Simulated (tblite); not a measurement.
# C4H13B3N2: geometry relaxation (part 1 of 2)

System: C4H13B3N2, SMILES CBBB(N)NC1CC1.
Method: GFN2-xTB geometry optimisation, gas phase (tblite 0.8.0).

It belongs to a series of runs on one base structure; here: BH inserted into a B-B bond.

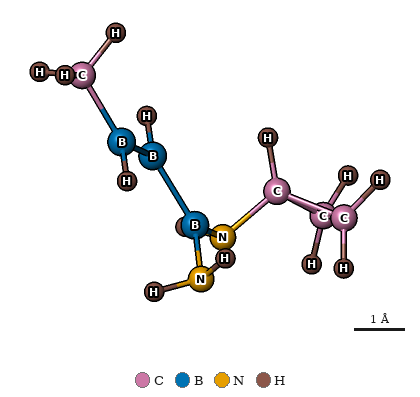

Fig. 1: The input geometry (ball-and-stick view, seen at a tilt).

The input
```
{"job": {"kind": "relax", "xc": "GFN2-xTB", "basis": "xTB"}, "charge": 0, "multiplicity": 1}
C      3.918600     1.000200     0.065200
B      2.717900     0.190900    -0.608800
B      1.304200    -0.034300     0.225200
B      0.016000    -0.872100    -0.455000
N      0.152000    -1.533800    -1.808600
N     -1.283200    -1.076800     0.340200
C     -1.963600     0.209900     0.475900
C     -2.968700     0.492100    -0.615800
C     -3.444300     0.041400     0.755600
H      3.569200     2.035900     0.291900
H      4.219800     0.504800     1.006200
H      4.768200     1.037300    -0.629900
H      2.852800    -0.264000    -1.672300
H      1.180700     0.431300     1.299500
H      0.977600    -2.160100    -1.781100
H      0.361800    -0.774800    -2.492900
H     -1.019700    -1.403500     1.304000
H     -1.468200     1.050400     0.999000
H     -3.128200     1.569900    -0.824700
H     -3.047700    -0.293700    -1.398800
H     -3.901500     0.866900     1.363700
H     -3.824300    -0.998800     0.788500
```

The first line tells a small driver script what to run in tblite; the rest is the geometry in Å.

Machine: 1 CPU thread, shared host.

Launch command:
```bash
OMP_NUM_THREADS=1 python <driver script> task.json out
```

Output
```
step      E/eV     max force
  0    -669.31096    1.573
  1    -669.53233    0.930
  2    -669.67285    0.592
  3    -669.70071    0.516
  4    -669.73826    0.312
  5    -669.75512    0.373
  6    -669.77960    0.474
  7    -669.79624    0.367
  8    -669.82035    0.345
  9    -669.84428    0.362
 10    -669.87851    0.486
 11    -669.91726    0.551
 12    -669.97037    0.687
 13    -670.04580    0.877
 14    -670.14841    0.946
 15    -670.25919    0.950
 16    -670.35135    0.904
 17    -670.35618    2.249
 18    -670.49111    0.653
 19    -670.57185    0.564
 20    -670.73264    1.086
 21    -670.80512    0.741
 22    -670.90952    0.827
 23    -670.97426    0.810
 24    -670.95871    1.727
 25    -671.07815    0.720
 26    -671.12287    0.472
 27    -671.21981    0.738
 28    -671.25338    0.607
 29    -671.32263    0.480
 30    -671.35555    0.490
 31    -671.37621    0.806
 32    -671.41483    0.352
 33    -671.44293    0.521
 34    -671.47485    0.400
 35    -671.50322    0.534
 36    -671.54622    0.612
 37    -671.58602    0.505
 38    -671.61657    0.560
 39    -671.63625    0.985
 40    -671.66502    0.442
 41    -671.68491    0.444
 42    -671.70988    0.443
 43    -671.73255    0.498
 44    -671.76307    0.402
 45    -671.78794    0.349
 46    -671.81008    0.491
 47    -671.83407    0.405
 48    -671.86090    0.539
 49    -671.89556    0.574
 50    -671.92999    0.441
 51    -671.96791    0.632
 52    -671.99004    0.533
 53    -672.02305    0.436
 54    -672.04240    0.348
 55    -672.05827    0.395
 56    -672.07304    0.437
 57    -672.08916    0.341
 58    -672.10752    0.324
 59    -672.11810    0.239
 60    -672.12353    0.288
 61    -672.13167    0.148
 62    -672.13686    0.116
 63    -672.14139    0.157
 64    -672.14581    0.163
 65    -672.15050    0.148
 66    -672.15583    0.157
 67    -672.16176    0.162
 68    -672.16699    0.178
 69    -672.17119    0.157
 70    -672.17592    0.131
 71    -672.18291    0.155
 72    -672.19109    0.204
 73    -672.20013    0.209
 74    -672.20713    0.224
 75    -672.21315    0.179
 76    -672.21852    0.160
 77    -672.22700    0.175
 78    -672.23155    0.153
 79    -672.23693    0.144
 80    -672.24028    0.170
 81    -672.24379    0.108
 82    -672.24692    0.093
 83    -672.24890    0.071
 84    -672.24996    0.074
 85    -672.25083    0.064
 86    -672.25205    0.074
 87    -672.25388    0.082
 88    -672.25591    0.089
 89    -672.25810    0.101
 90    -672.26047    0.108
 91    -672.26319    0.101
 92    -672.26600    0.081
 93    -672.26835    0.100
 94    -672.27024    0.093
 95    -672.27180    0.098
 96    -672.27331    0.090
 97    -672.27489    0.077
 98    -672.27659    0.095
 99    -672.27823    0.091
100    -672.28006    0.083
101    -672.28166    0.075
102    -672.28292    0.091
103    -672.28384    0.074
104    -672.28476    0.068
105    -672.28556    0.047
106    -672.28608    0.049
107    -672.28648    0.041
108    -672.28681    0.040
109    -672.28714    0.042
110    -672.28753    0.045
111    -672.28792    0.045
112    -672.28832    0.044
113    -672.28866    0.039
114    -672.28898    0.046
115    -672.28929    0.050
116    -672.28963    0.041
117    -672.28994    0.038
118    -672.29020    0.029
119    -672.29041    0.029
120    -672.29060    0.038
121    -672.29081    0.031
122    -672.29106    0.030
123    -672.29136    0.035
124    -672.29169    0.043
125    -672.29205    0.051
126    -672.29247    0.053
127    -672.29295    0.047
128    -672.29356    0.061
129    -672.29437    0.071
130    -672.29526    0.065
131    -672.29593    0.046
132    -672.29630    0.044
133    -672.29660    0.044
134    -672.29705    0.053
135    -672.29773    0.060
136    -672.29854    0.053
137    -672.29923    0.052
138    -672.29968    0.045
139    -672.30007    0.045
140    -672.30047    0.044
141    -672.30091    0.061
142    -672.30129    0.055
143    -672.30170    0.044
144    -672.30226    0.063
145    -672.30300    0.070
146    -672.30387    0.063
147    -672.30484    0.064
148    -672.30585    0.075
149    -672.30699    0.102
150    -672.30812    0.084
151    -672.30953    0.079
152    -672.31083    0.083
153    -672.31268    0.102
154    -672.31488    0.107
155    -672.31737    0.122
156    -672.31841    0.126
157    -672.32091    0.092
158    -672.32231    0.072
159    -672.32558    0.109
160    -672.32671    0.101
161    -672.32828    0.083
162    -672.32903    0.072
163    -672.33004    0.074
164    -672.33129    0.080
165    -672.33263    0.095
166    -672.33408    0.130
167    -672.33553    0.126
168    -672.33704    0.092
169    -672.33866    0.086
170    -672.33969    0.070
171    -672.34007    0.102
172    -672.34106    0.058
173    -672.34156    0.054
174    -672.34196    0.057
175    -672.34238    0.046
176    -672.34269    0.029
177    -672.34298    0.034
178    -672.34335    0.032
179    -672.34360    0.038
180    -672.34380    0.027
181    -672.34394    0.025
182    -672.34405    0.025
183    -672.34416    0.019
184    -672.34426    0.021
185    -672.34431    0.020
186    -672.34437    0.013
187    -672.34443    0.019
188    -672.34449    0.019
189    -672.34453    0.014
190    -672.34456    0.012
191    -672.34459    0.011
192    -672.34462    0.016
193    -672.34466    0.015
194    -672.34470    0.016
195    -672.34474    0.016
196    -672.34478    0.013
197    -672.34481    0.009
```

Trajectory as extended XYZ (Å, eV, eV/Å), 10 of the 198 frames kept, from step=0 to step=197
```
22
Properties=species:S:1:pos:R:3:forces:R:3 step=0 energy=-669.31096
C     3.9186    1.0002    0.0652   -0.3230  -0.0300  -0.6200
B     2.7179    0.1909   -0.6088    0.5120   0.1660   0.5550
B     1.3042   -0.0343    0.2252   -0.3250   0.3530   0.2770
B     0.0160   -0.8721   -0.4550   -0.9010  -0.6440  -0.2540
N     0.1520   -1.5338   -1.8086    0.3440   0.6250   0.4800
N    -1.2832   -1.0768    0.3402    1.3990   0.5480   0.4660
C    -1.9636    0.2099    0.4759   -0.6870  -0.9800   0.0720
C    -2.9687    0.4921   -0.6158    0.0470   0.0470   0.3740
C    -3.4443    0.0414    0.7556   -0.1530   0.6850  -0.1510
H     3.5692    2.0359    0.2919    0.4690  -0.7880   0.0060
H     4.2198    0.5048    1.0062   -0.1020   0.4820  -0.4500
H     4.7682    1.0373   -0.6299   -0.0110   0.2660   0.5610
H     2.8528   -0.2640   -1.6723    0.3100  -0.0080  -0.3550
H     1.1807    0.4313    1.2995    0.0130  -0.0840   0.1590
H     0.9776   -2.1601   -1.7811   -0.7150   0.5790  -0.2340
H     0.3618   -0.7748   -2.4929   -0.0340  -0.9180   0.5850
H    -1.0197   -1.4035    1.3040   -0.4190   0.2820  -1.0770
H    -1.4682    1.0504    0.9990   -0.0200  -0.4290  -0.4490
H    -3.1282    1.5699   -0.8247    0.0580  -1.0850  -0.3780
H    -3.0477   -0.2937   -1.3988    0.1650   1.1820   0.5030
H    -3.9015    0.8669    1.3637    0.1960  -1.3560  -0.4310
H    -3.8243   -0.9988    0.7885    0.1790   1.1070   0.3610
22
Properties=species:S:1:pos:R:3:forces:R:3 step=22 energy=-670.90952
C     4.0016    1.1994   -0.0109   -0.2180  -0.0440  -0.0530
B     2.7938    0.3910   -0.6353   -0.1210  -0.0680   0.1740
B     1.2793    0.3010   -0.0370    0.0520  -0.0910   0.0940
B    -0.0112   -0.6148   -0.4974    0.1100   0.1980  -0.1750
N     0.3117   -1.4324   -1.5970   -0.2270   0.0440   0.0710
N    -1.1233   -0.9327    0.3770    0.2180  -0.0610  -0.1900
C    -2.0013    0.1678    0.5712    0.0080  -0.1670   0.0280
C    -2.9775    0.4937   -0.5427    0.2090   0.0390  -0.1190
C    -3.4647    0.0167    0.7876   -0.3800   0.0860   0.0990
H     3.7506    2.1896    0.3719    0.1920   0.0210  -0.2900
H     4.2488    0.6172    0.8829    0.1690  -0.0310  -0.1530
H     4.8811    1.2182   -0.6560   -0.0250   0.2590   0.2630
H     3.1086   -0.5300   -1.3150    0.1150   0.0720   0.0660
H     1.3434    0.0789    1.1233    0.2080   0.0860   0.1850
H    -0.1471   -2.3229   -1.7003    0.1310  -0.0360  -0.4480
H     0.8868   -1.0976   -2.3665   -0.2190  -0.5770   0.5500
H    -1.3452   -1.8284    0.7918   -0.2360   0.2610  -0.3860
H    -1.5212    1.0263    1.0417   -0.0290  -0.0050   0.0110
H    -3.0766    1.5091   -0.8801   -0.2210   0.2540   0.2580
H    -3.0364   -0.1901   -1.3714    0.0570  -0.2420  -0.0150
H    -3.9770    0.7061    1.4304    0.0280   0.3960   0.2010
H    -3.9346   -0.9467    0.8591    0.1800  -0.3940  -0.1720
22
Properties=species:S:1:pos:R:3:forces:R:3 step=44 energy=-671.76307
C     4.0454    1.3639   -0.0917   -0.0780  -0.0060   0.0610
B     2.9702    0.2399   -0.4249   -0.0650  -0.1070  -0.2640
B     1.4646   -0.0352    0.2291    0.3450   0.1920  -0.0730
B     0.1113   -0.7768   -0.4359   -0.0130   0.1420   0.1820
N     0.3129   -1.7339   -1.4484    0.1160   0.1040  -0.0160
N    -1.2370   -0.8157    0.0361    0.0320   0.1020   0.0370
C    -2.0492    0.2557    0.5003   -0.0330   0.0130  -0.1190
C    -3.1467    0.6820   -0.4465   -0.0340  -0.0140   0.0680
C    -3.4876   -0.0207    0.8401    0.2200  -0.0430   0.1170
H     3.6660    2.3508    0.1569   -0.1600   0.0390   0.0050
H     4.5549    1.0070    0.8110   -0.0580  -0.0220  -0.0900
H     4.8262    1.4972   -0.8398   -0.0750  -0.0650  -0.0440
H     3.4238   -0.6238   -1.1165   -0.0450   0.0310   0.2910
H     1.5113   -0.0029    1.4076   -0.1180  -0.2180   0.1070
H    -0.4637   -2.2762   -1.7778    0.0590  -0.2770  -0.2160
H     1.1730   -1.8894   -1.9321    0.1440  -0.1320  -0.0370
H    -1.8104   -1.5335   -0.3999    0.0120   0.1520   0.1420
H    -1.4896    1.0071    1.0508   -0.1220  -0.1050  -0.0830
H    -3.4026    1.7226   -0.5692   -0.0270  -0.0150   0.0790
H    -3.2169    0.1009   -1.3554   -0.0910   0.1060  -0.0450
H    -3.9671    0.5594    1.6158    0.0800  -0.0510  -0.0020
H    -3.7995   -1.0590    0.8178   -0.0920   0.1750  -0.0980
22
Properties=species:S:1:pos:R:3:forces:R:3 step=66 energy=-672.15583
C     3.7863    1.4285   -0.1998   -0.0240  -0.0320   0.0400
B     2.9612    0.0741   -0.1900   -0.0240   0.0500   0.0660
B     1.4864   -0.2863    0.3725   -0.0030  -0.0290   0.0190
B     0.1588   -0.8302   -0.4867    0.0320   0.0040  -0.0830
N     0.5258   -1.8972   -1.3445    0.1130  -0.0580  -0.0040
N    -1.2297   -0.5594   -0.4554   -0.0080  -0.0800  -0.0290
C    -1.9989    0.3734    0.2874    0.0370   0.0120  -0.0870
C    -3.2715    0.9289   -0.2988    0.0050   0.0010   0.0650
C    -3.3313   -0.0378    0.8544    0.0260   0.0180   0.0280
H     3.1924    2.3231   -0.0251    0.0590   0.0180  -0.0670
H     4.5340    1.3750    0.5948   -0.0550   0.0030   0.0050
H     4.3573    1.5521   -1.1202   -0.0940   0.0720   0.0030
H     3.6074   -0.8535   -0.5405   -0.0120  -0.0560  -0.0450
H     1.4829   -0.6048    1.5065   -0.0730   0.0570   0.1270
H    -0.1247   -2.4918   -1.8292   -0.0070  -0.0190  -0.0240
H     1.4826   -2.1876   -1.4396   -0.1040  -0.0430  -0.0650
H    -1.8207   -1.1503   -1.0289    0.0350   0.0750   0.0270
H    -1.3761    1.0353    0.8785   -0.0520  -0.0050  -0.0220
H    -3.5298    1.9599   -0.1090    0.0360  -0.0030  -0.0200
H    -3.5995    0.5736   -1.2680    0.1000   0.0290   0.0790
H    -3.6266    0.3347    1.8254    0.0190  -0.0430  -0.0650
H    -3.6768   -1.0401    0.6433   -0.0040   0.0260   0.0520
```

Time and hardware: the GFN2-xTB geometry optimisation behind this (22 atoms in its input) took 1.4 s of wall time on one thread of Arm Neoverse V2, with a peak memory of 0.18 GiB. The machine was shared, so the time is rough.
